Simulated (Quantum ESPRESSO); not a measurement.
**Be6N: relaxation of cell and atoms (part 1 of 2)**

Be6N (Pm-3m, 7 atoms in the cell), computed with Kohn-Sham DFT of a periodic cell, LDA, GBRV 1.5 PBE, no spin polarisation (Quantum ESPRESSO 7.5).

The structure was made by swapping elements on the sites of another compound; it need not be a known phase.

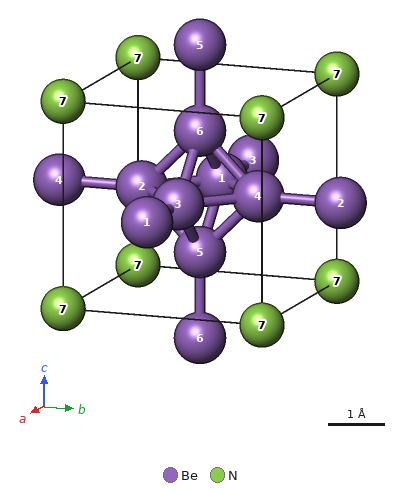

**Figure 1.** The structure as given in the input (ball-and-stick view of the cell of the calculation, seen slightly off an axis; bonded neighbours outside the cell are drawn too; atoms are numbered from 1 in the order of the input). An atom can appear more than once, as a periodic image.

### The input
```
&CONTROL
  calculation = 'vc-relax'
  prefix = 'pwscf'
  outdir = './tmp'
  pseudo_dir = './pseudo'
  tprnfor = .true.
  tstress = .true.
  disk_io = 'low'
  nstep = 40
  forc_conv_thr = 0.0004
  etot_conv_thr = 1d-05
/
&SYSTEM
  ibrav = 0
  A = 3.7989474
  nat = 7
  ntyp = 2
  ecutwfc = 45
  ecutrho = 360
  nbnd = 22
  input_dft = 'pz'
  occupations = 'smearing'
  smearing = 'fd'
  degauss = 0.00734986
/
&ELECTRONS
  conv_thr = 1.4d-09
  electron_maxstep = 120
  mixing_beta = 0.5
/
&IONS
  ion_dynamics = 'bfgs'
/
&CELL
  cell_dynamics = 'bfgs'
  press = 0
  press_conv_thr = 0.3
/
ATOMIC_SPECIES
Be     9.0122 be_pbe_v1.4.uspp.F.UPF
N     14.0070 n_pbe_v1.2.uspp.F.UPF
CELL_PARAMETERS alat
   1.0000000000    0.0000000000    0.0000000000
   0.0000000000    1.0000000000    0.0000000000
   0.0000000000    0.0000000000    1.0000000000
ATOMIC_POSITIONS alat
Be     0.2070000000    0.5000000000    0.5000000000
Be     0.5000000000    0.2070000000    0.5000000000
Be     0.7930000000    0.5000000000    0.5000000000
Be     0.5000000000    0.7930000000    0.5000000000
Be     0.5000000000    0.5000000000    0.2070000000
Be     0.5000000000    0.5000000000    0.7930000000
N      0.0000000000    0.0000000000    0.0000000000
K_POINTS automatic
7 7 7 0 0 0
```

Run on 1 thread of AMD EPYC (Zen 5), 16 GiB of memory available, shared host.

Launched with:
```bash
OMP_NUM_THREADS=1 pw.x -in pw.in > pw.out
```

### Output
```
This program is part of the open-source Quantum ESPRESSO suite
     for quantum simulation of materials; please cite
         "P. Giannozzi et al., J. Phys.:Condens. Matter 21 395502 (2009);
         "P. Giannozzi et al., J. Phys.:Condens. Matter 29 465901 (2017);
         "P. Giannozzi et al., J. Chem. Phys. 152 154105 (2020);
          URL
     in publications or presentations arising from this work. More details at

     IMPORTANT: XC functional enforced from input :
     Exchange-correlation= PZ
                           (   1   1   0   0   0   0   0)
     Any further DFT definition will be discarded
     Please, verify this is what you really want

     Message from routine setup:
     using ibrav=0 with symmetry is DISCOURAGED, use correct ibrav instead

     G-vector sticks info
     --------------------
     sticks:   dense  smooth     PW     G-vecs:    dense   smooth      PW
     Sum        1481     749    221                42691    15155    2517

     Using Slab Decomposition

     bravais-lattice index     =            0
     lattice parameter (alat)  =       7.1790  a.u.
     unit-cell volume          =     369.9870 (a.u.)^3
     number of atoms/cell      =            7
     number of atomic types    =            2
     number of electrons       =        29.00
     number of Kohn-Sham states=           22
     kinetic-energy cutoff     =      45.0000  Ry
     charge density cutoff     =     360.0000  Ry
     scf convergence threshold =      1.4E-09
     mixing beta               =       0.5000
     number of iterations used =            8  plain     mixing
     energy convergence thresh.=      1.0E-05
     force convergence thresh. =      4.0E-04
     press convergence thresh. =      3.0E-01
     Exchange-correlation= PZ
                           (   1   1   0   0   0   0   0)
     nstep                     =           40

     celldm(1)=   7.178970  celldm(2)=   0.000000  celldm(3)=   0.000000
     celldm(4)=   0.000000  celldm(5)=   0.000000  celldm(6)=   0.000000

     crystal axes: (cart. coord. in units of alat)
               a(1) = (   1.000000   0.000000   0.000000 )
               a(2) = (   0.000000   1.000000   0.000000 )
               a(3) = (   0.000000   0.000000   1.000000 )

     reciprocal axes: (cart. coord. in units 2 pi/alat)
               b(1) = (  1.000000  0.000000  0.000000 )
               b(2) = (  0.000000  1.000000  0.000000 )
               b(3) = (  0.000000  0.000000  1.000000 )

     PseudoPot. # 1 for Be read from file:
     be_pbe_v1.4.uspp.F.UPF
     Pseudo is Ultrasoft, Zval =  4.0
     Generated by new atomic code, or converted to UPF format
     Using radial grid of  769 points,  6 beta functions with:
                l(1) =   0
                l(2) =   0
                l(3) =   0
                l(4) =   1
                l(5) =   1
                l(6) =   2
     Q(r) pseudized with 10 coefficients,  rinner =    1.000   1.000   1.000
                                                       1.000   1.000

     PseudoPot. # 2 for N  read from file:
     n_pbe_v1.2.uspp.F.UPF
     Pseudo is Ultrasoft + core correction, Zval =  5.0
     Generated by new atomic code, or converted to UPF format
     Using radial grid of  729 points,  4 beta functions with:
                l(1) =   0
                l(2) =   0
                l(3) =   1
                l(4) =   1
     Q(r) pseudized with  8 coefficients,  rinner =    0.900   0.900   0.900

     atomic species   valence    mass     pseudopotential
     Be                4.00     9.01220     Be( 1.00)
     N                 5.00    14.00700     N ( 1.00)

     48 Sym. Ops., with inversion, found

   Cartesian axes

     site n.     atom                  positions (alat units)
         1        Be     tau(   1) = (   0.2070000   0.5000000   0.5000000  )
         2        Be     tau(   2) = (   0.5000000   0.2070000   0.5000000  )
         3        Be     tau(   3) = (   0.7930000   0.5000000   0.5000000  )
         4        Be     tau(   4) = (   0.5000000   0.7930000   0.5000000  )
         5        Be     tau(   5) = (   0.5000000   0.5000000   0.2070000  )
         6        Be     tau(   6) = (   0.5000000   0.5000000   0.7930000  )
         7        N      tau(   7) = (   0.0000000   0.0000000   0.0000000  )

     number of k points=    20  Fermi-Dirac smearing, width (Ry)=  0.0073
                       cart. coord. in units 2pi/alat
        k(    1) = (   0.0000000   0.0000000   0.0000000), wk =   0.0058309
        k(    2) = (   0.0000000   0.0000000   0.1428571), wk =   0.0349854
        k(    3) = (   0.0000000   0.0000000   0.2857143), wk =   0.0349854
        k(    4) = (   0.0000000   0.0000000   0.4285714), wk =   0.0349854
        k(    5) = (   0.0000000   0.1428571   0.1428571), wk =   0.0699708
        k(    6) = (   0.0000000   0.1428571   0.2857143), wk =   0.1399417
        k(    7) = (   0.0000000   0.1428571   0.4285714), wk =   0.1399417
        k(    8) = (   0.0000000   0.2857143   0.2857143), wk =   0.0699708
        k(    9) = (   0.0000000   0.2857143   0.4285714), wk =   0.1399417
        k(   10) = (   0.0000000   0.4285714   0.4285714), wk =   0.0699708
        k(   11) = (   0.1428571   0.1428571   0.1428571), wk =   0.0466472
        k(   12) = (   0.1428571   0.1428571   0.2857143), wk =   0.1399417
        k(   13) = (   0.1428571   0.1428571   0.4285714), wk =   0.1399417
        k(   14) = (   0.1428571   0.2857143   0.2857143), wk =   0.1399417
        k(   15) = (   0.1428571   0.2857143   0.4285714), wk =   0.2798834
        k(   16) = (   0.1428571   0.4285714   0.4285714), wk =   0.1399417
        k(   17) = (   0.2857143   0.2857143   0.2857143), wk =   0.0466472
        k(   18) = (   0.2857143   0.2857143   0.4285714), wk =   0.1399417
        k(   19) = (   0.2857143   0.4285714   0.4285714), wk =   0.1399417
        k(   20) = (   0.4285714   0.4285714   0.4285714), wk =   0.0466472

     Dense  grid:    42691 G-vectors     FFT dimensions: (  45,  45,  45)

     Smooth grid:    15155 G-vectors     FFT dimensions: (  32,  32,  32)

     Initial potential from superposition of free atoms

     starting charge      28.9991, renormalised to      29.0000
     Starting wfcs are   34 randomized atomic wfcs

     Self-consistent Calculation

     iteration #  1     ecut=    45.00 Ry     beta= 0.50
     Davidson diagonalization with overlap
     ethr =  1.00E-02,  avg # of iterations =  2.0

     total energy              =    -183.13294696 Ry
     estimated scf accuracy    <       5.95843233 Ry

     iteration #  2     ecut=    45.00 Ry     beta= 0.50
     Davidson diagonalization with overlap
     ethr =  1.00E-02,  avg # of iterations =  2.0

     total energy              =    -185.28002967 Ry
     estimated scf accuracy    <      11.99076087 Ry

     iteration #  3     ecut=    45.00 Ry     beta= 0.50
     Davidson diagonalization with overlap
     ethr =  1.00E-02,  avg # of iterations =  2.0

     total energy              =    -185.87560522 Ry
     estimated scf accuracy    <       0.61078420 Ry

     iteration #  4     ecut=    45.00 Ry     beta= 0.50
     Davidson diagonalization with overlap
     ethr =  2.11E-03,  avg # of iterations =  1.9

     total energy              =    -185.93792812 Ry
     estimated scf accuracy    <       0.26342206 Ry

     iteration #  5     ecut=    45.00 Ry     beta= 0.50
     Davidson diagonalization with overlap
     ethr =  9.08E-04,  avg # of iterations =  1.4

     total energy              =    -185.98860463 Ry
     estimated scf accuracy    <       0.12428291 Ry

     iteration #  6     ecut=    45.00 Ry     beta= 0.50
     Davidson diagonalization with overlap
     ethr =  4.29E-04,  avg # of iterations =  1.0

     total energy              =    -185.98620715 Ry
     estimated scf accuracy    <       0.03229971 Ry

     iteration #  7     ecut=    45.00 Ry     beta= 0.50
     Davidson diagonalization with overlap
     ethr =  1.11E-04,  avg # of iterations =  1.0

     total energy              =    -185.98854211 Ry
     estimated scf accuracy    <       0.00015945 Ry

     iteration #  8     ecut=    45.00 Ry     beta= 0.50
     Davidson diagonalization with overlap
     ethr =  5.50E-07,  avg # of iterations =  2.3

     total energy              =    -185.98851493 Ry
     estimated scf accuracy    <       0.00028884 Ry

     iteration #  9     ecut=    45.00 Ry     beta= 0.50
     Davidson diagonalization with overlap
     ethr =  5.50E-07,  avg # of iterations =  1.1

     total energy              =    -185.98853358 Ry
     estimated scf accuracy    <       0.00000517 Ry

     iteration # 10     ecut=    45.00 Ry     beta= 0.50
     Davidson diagonalization with overlap
     ethr =  1.78E-08,  avg # of iterations =  2.1

     total energy              =    -185.98853300 Ry
     estimated scf accuracy    <       0.00000552 Ry

[... 84 further cycles ...]
     iteration # 13     ecut=    45.00 Ry     beta= 0.50
     Davidson diagonalization with overlap
     ethr =  2.14E-07,  avg # of iterations =  1.4

     total energy              =    -186.86809921 Ry
     estimated scf accuracy    <       0.00003630 Ry

     iteration # 14     ecut=    45.00 Ry     beta= 0.50
     Davidson diagonalization with overlap
     ethr =  1.25E-07,  avg # of iterations =  1.0

     total energy              =    -186.86809448 Ry
     estimated scf accuracy    <       0.00004649 Ry

     iteration # 15     ecut=    45.00 Ry     beta= 0.50
     Davidson diagonalization with overlap
     ethr =  1.25E-07,  avg # of iterations =  1.0

     total energy              =    -186.86809558 Ry
     estimated scf accuracy    <       0.00000218 Ry

     iteration # 16     ecut=    45.00 Ry     beta= 0.50
     Davidson diagonalization with overlap
     ethr =  7.52E-09,  avg # of iterations =  1.6

     total energy              =    -186.86809540 Ry
     estimated scf accuracy    <       0.00000159 Ry

     iteration # 17     ecut=    45.00 Ry     beta= 0.50
     Davidson diagonalization with overlap
     ethr =  5.49E-09,  avg # of iterations =  1.1

     total energy              =    -186.86809540 Ry
     estimated scf accuracy    <       0.00000016 Ry

     iteration # 18     ecut=    45.00 Ry     beta= 0.50
     Davidson diagonalization with overlap
     ethr =  5.56E-10,  avg # of iterations =  2.0

     total energy              =    -186.86809542 Ry
     estimated scf accuracy    <       0.00000001 Ry

     iteration # 19     ecut=    45.00 Ry     beta= 0.50
     Davidson diagonalization with overlap
     ethr =  5.17E-11,  avg # of iterations =  2.0

     total energy              =    -186.86809542 Ry
     estimated scf accuracy    <          1.4E-10 Ry

     iteration # 20     ecut=    45.00 Ry     beta= 0.50
     Davidson diagonalization with overlap
     ethr =  4.80E-13,  avg # of iterations =  3.1

     total energy              =    -186.86809543 Ry
     estimated scf accuracy    <          1.0E-10 Ry

     iteration # 21     ecut=    45.00 Ry     beta= 0.50
     Davidson diagonalization with overlap
     ethr =  3.54E-13,  avg # of iterations =  1.6

     total energy              =    -186.86809543 Ry
     estimated scf accuracy    <          1.7E-11 Ry

     iteration # 22     ecut=    45.00 Ry     beta= 0.50
     Davidson diagonalization with overlap
     ethr =  1.00E-13,  avg # of iterations =  2.0
```

Cost: the LDA cell relaxation behind this (7 atoms in its input) took 80 s on one thread of AMD EPYC 9R45 (Zen 5). The machine was shared, so the time is rough.
